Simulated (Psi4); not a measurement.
**CH4N (SMILES C[NH]) at UHF/3-21G**

Aim: the energy change on altering one bond length of CH4N at UHF/3-21G, from 2 runs. 

The results are computed with Psi4 1.11.

### 1 The structure to begin with

The species is CH4N (6 atoms), meant as a doublet with charge 0. SMILES: `C[NH]`. The shape is that of a PBE0-D4/def2-TZVP optimisation.

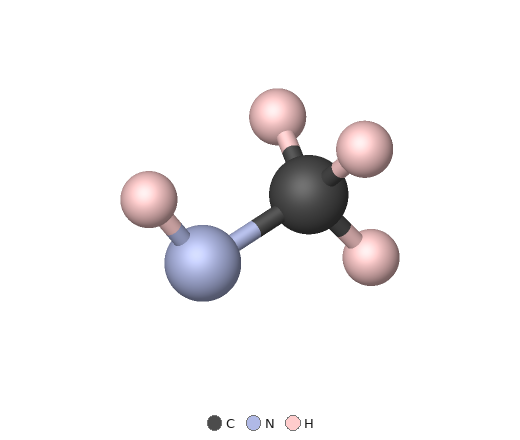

Viewed from a chosen angle; carbon dark grey, nitrogen light blue, hydrogen pink.

### 2 Energy and forces at UHF/3-21G

ch4n.xyz

```xyz
6
CH4N
C     -0.068100    -0.273300    -0.237300
N     -0.284200     0.423100     0.992400
H     -0.267300     0.373500    -1.106000
H     -0.712900    -1.151300    -0.303700
H      0.978900    -0.597100    -0.342200
H      0.353600     1.225100     0.996700
```

ch4n.py

```python
import psi4

psi4.set_memory(1600000000)
psi4.set_num_threads(1)
psi4.core.set_output_file('psi4.out', False)

with open('ch4n.xyz') as f:
    atoms = ''.join(f.readlines()[2:])
mol = psi4.geometry('0 2\n' + atoms + 'symmetry c1')

psi4.set_options(dict(reference='uhf', puream=True, e_convergence=1e-09, d_convergence=1e-08, scf_type='pk', maxiter=100))

e_tot, wfn = psi4.gradient("scf/3-21G", molecule=mol, return_wfn=True)
psi4.oeprop(wfn, "WIBERG_LOWDIN_INDICES", "QUADRUPOLE", "DIPOLE", title="SCF")
print('gradient / Eh bohr^-1')
print(e_tot.np.round(6))
print(f'energy = {wfn.energy():.10f} Eh')
```

On the command line:

```sh
$ python ch4n.py
```

psi4.out:

```text
[...]
  Running in c1 symmetry.
[...]
  Nuclear repulsion =   36.269361583998482
[...]
  Multiplicity = 2
[...]
  Nalpha       = 9
  Nbeta        = 8
[...]
    Number of basis functions: 26
[...]
   @UHF iter   1:   -93.99509086865599   -7.13469e-01   1.00989e-02 DIIS/ADIIS
[...]
   @UHF iter  17:   -94.05988388395954   -7.67386e-13   4.06070e-09 DIIS
[...]
   @S^2 Observed:                7.588857736E-01
[...]
    Orbital Energies [Eh]
    ---------------------
    Alpha Occupied:
       1A    -15.494530     2A    -11.191844     3A     -1.205766
       4A     -0.893099     5A     -0.643892     6A     -0.622174
       7A     -0.560245     8A     -0.437150     9A     -0.436131
    Alpha Virtual:
      10A      0.264374    11A      0.316829    12A      0.339237
      13A      0.347184    14A      0.441183    15A      0.960868
      16A      0.962937    17A      0.980621    18A      1.221684
      19A      1.284258    20A      1.292488    21A      1.327040
      22A      1.399822    23A      1.521377    24A      1.627110
      25A      1.920937    26A      2.687301
[...]
  @UHF Final Energy:   -94.05988388395954
   => Energetics <=
    Nuclear Repulsion Energy =             36.2693615839984815
    One-Electron Energy =                -198.4015356117012630
    Two-Electron Energy =                  68.0722901437432313
    Total Energy =                        -94.0598838839595430
  UHF NO Occupations:
  HONO-2 :    7  A 1.9986855
  HONO-1 :    8  A 1.9981720
[...]
  -Total Gradient:
     Atom            X                  Y                   Z
    ------   -----------------  -----------------  -----------------
       1       -0.006158635612     0.020600074431     0.036703022647
       2        0.000812969960    -0.017518092333    -0.023840810055
       3        0.000434910646     0.004968139319    -0.005827637875
       4       -0.004832601056    -0.006508941636    -0.000554255681
       5        0.007484046272    -0.000464672859    -0.001586126791
       6        0.002259309790    -0.001076506921    -0.004894192244
[...]
 Multipole Moments:
 ------------------------------------------------------------------------------------
     Multipole            Electronic (a.u.)      Nuclear  (a.u.)        Total (a.u.)
 ------------------------------------------------------------------------------------
 L = 1.  Multiply by 2.5417464519 to convert [e a0] to [Debye]
 Dipole X            :         -0.3337764            0.8852400            0.5514636
 Dipole Y            :          0.6152318           -0.4528197            0.1624121
 Dipole Z            :          1.3202882           -1.9943435           -0.6740553
 Magnitude           :                                                    0.8859121
 L = 2.  Multiply by 1.3450342976 to convert [e a0^2] to [Debye ang]
 Quadrupole XX       :        -17.2661735            7.2239270          -10.0422465
 Quadrupole XY       :          0.7346373           -0.0927882            0.6418491
[...]
```

The script printed:

```text
gradient / Eh bohr^-1
[[-0.006159  0.0206    0.036703]
 [ 0.000813 -0.017518 -0.023841]
 [ 0.000435  0.004968 -0.005828]
 [-0.004833 -0.006509 -0.000554]
 [ 0.007484 -0.000465 -0.001586]
 [ 0.002259 -0.001077 -0.004894]]
energy = -94.0598838840 Eh
```

It took 1.1 s on 1 thread of AMD EPYC 9R45 (Zen 5), shared host; peak memory 0.18 GiB.

### 3 The distorted shape: the energy at UHF/3-21G

input.json

```json
{
 "schema_name": "qcschema_input",
 "schema_version": 1,
 "molecule": {
  "schema_name": "qcschema_molecule",
  "schema_version": 2,
  "symbols": ["C", "N", "H", "H", "H", "H"],
  "geometry": [0.17246208, -1.49430093, 0.86487662, -0.23590774, -0.17829566, 3.18867284, -0.50512379, 0.70581271, -2.09003709, -1.04603333, -3.15348047, 0.73939881, 2.15100533, -2.10619425, 0.66664435, 0.96935958, 1.33726469, 3.19679866],
  "molecular_charge": 0,
  "molecular_multiplicity": 2,
  "fix_symmetry": "c1"
 },
 "driver": "energy",
 "model": {
  "method": "scf",
  "basis": "3-21G"
 },
 "keywords": {
  "reference": "uhf",
  "puream": true,
  "e_convergence": 1e-09,
  "d_convergence": 1e-08,
  "scf_type": "pk",
  "maxiter": 100,
  "scf_properties": ["QUADRUPOLE", "DIPOLE", "WIBERG_LOWDIN_INDICES"]
 }
}
```

On the command line:

```sh
$ psi4 --qcschema input.json -n 1 --memory 1600MB
```

stdout:

```text
[...]
  Running in c1 symmetry.
[...]
  Nuclear repulsion =   34.304649241531010
[...]
  Multiplicity = 2
[...]
  Nalpha       = 9
  Nbeta        = 8
[...]
    Number of basis functions: 26
[...]
   @UHF iter   1:   -93.79704139923298   -8.64777e-01   1.35785e-02 DIIS/ADIIS
[...]
   @UHF iter  18:   -93.96103170976241   -9.37916e-13   9.20520e-09 DIIS
[...]
   @S^2 Observed:                1.257549672E+00
[...]
    Orbital Energies [Eh]
    ---------------------
    Alpha Occupied:
       1A    -15.514714     2A    -11.219262     3A     -1.201697
       4A     -0.844738     5A     -0.641009     6A     -0.568774
       7A     -0.533027     8A     -0.453424     9A     -0.441696
    Alpha Virtual:
      10A      0.159019    11A      0.279430    12A      0.318727
      13A      0.355321    14A      0.457076    15A      0.964351
      16A      0.977822    17A      1.070914    18A      1.135050
      19A      1.230036    20A      1.249855    21A      1.310768
      22A      1.397081    23A      1.502801    24A      1.613107
      25A      1.793700    26A      2.624151
[...]
  @UHF Final Energy:   -93.96103170976241
   => Energetics <=
    Nuclear Repulsion Energy =             34.3046492415310098
    One-Electron Energy =                -194.3127606900573312
    Two-Electron Energy =                  66.0470797387639266
    Total Energy =                        -93.9610317097624090
  UHF NO Occupations:
  HONO-2 :    7  A 1.9972862
  HONO-1 :    8  A 1.7108840
[...]
 Multipole Moments:
 ------------------------------------------------------------------------------------
     Multipole            Electronic (a.u.)      Nuclear  (a.u.)        Total (a.u.)
 ------------------------------------------------------------------------------------
 L = 1.  Multiply by 2.5417464519 to convert [e a0] to [Debye]
 Dipole X            :         -0.1099992            0.7558791            0.6458800
 Dipole Y            :          0.0188698           -0.0327864           -0.0139165
 Dipole Z            :          2.1595241           -2.5584789           -0.3989547
 Magnitude           :                                                    0.7592888
 L = 2.  Multiply by 1.3450342976 to convert [e a0^2] to [Debye ang]
 Quadrupole XX       :        -17.7991920            7.4640708          -10.3351212
 Quadrupole XY       :          1.4423968           -0.7927107            0.6496861
[...]
```

The result, in JSON:

```text
{
 "driver": "energy",
 "model": {
  "method": "scf",
  "basis": "3-21G"
 },
 "success": true,
 "return_result": -93.96103170976241,
 "properties": {
  "calcinfo_nbasis": 26,
  "calcinfo_nmo": 26,
  "calcinfo_nalpha": 9,
  "calcinfo_nbeta": 8,
  "calcinfo_natom": 6,
  "nuclear_repulsion_energy": 34.30464924153101,
  "return_energy": -93.96103170976241,
  "scf_one_electron_energy": -194.31276069005733,
  "scf_two_electron_energy": 66.04707973876393,
  "scf_dipole_moment": [0.6458799828284498, -0.013916543259315017, -0.3989547082841107],
  "scf_total_energy": -93.96103170976241,
  "scf_iterations": 18
 }
}
```

Run time: 1.1 s. Hardware: 1 thread of AMD EPYC 9R45 (Zen 5), shared host; peak memory 0.18 GiB.

### 4 Outcome

Level: UHF/3-21G.

```
                                                         quantity         value
                                        first shape: total energy  -94.05988 Eh
                                       first shape: dipole moment        2.25 D
                  first shape: HOMO energy (highest over α and β)     -10.75 eV
                   first shape: LUMO energy (lowest over α and β)       4.54 eV
                                                first shape: ⟨S²⟩         0.759
                            first shape: largest force on an atom    2.187 eV/Å
                                    distorted shape: total energy  -93.96103 Eh
                                   distorted shape: dipole moment        1.93 D
              distorted shape: HOMO energy (highest over α and β)     -10.64 eV
               distorted shape: LUMO energy (lowest over α and β)       3.26 eV
                                            distorted shape: ⟨S²⟩         1.258
energy change with the C1–H3 bond stretched from 1.101 to 1.982 Å      2.690 eV
```

What this shows: With the C1–H3 bond stretched from 1.101 to 1.982 Å the energy rises by 2.69 eV (260 kJ/mol). The first shape isn't relaxed at this level, so the change isn't measured from a minimum. The largest force (first shape) is 2.19 eV/Å: the shape isn't a stationary point for this species at this level. ⟨S²⟩ (distorted shape) is 1.26 where a pure doublet has 0.75: the reference is spin-contaminated.
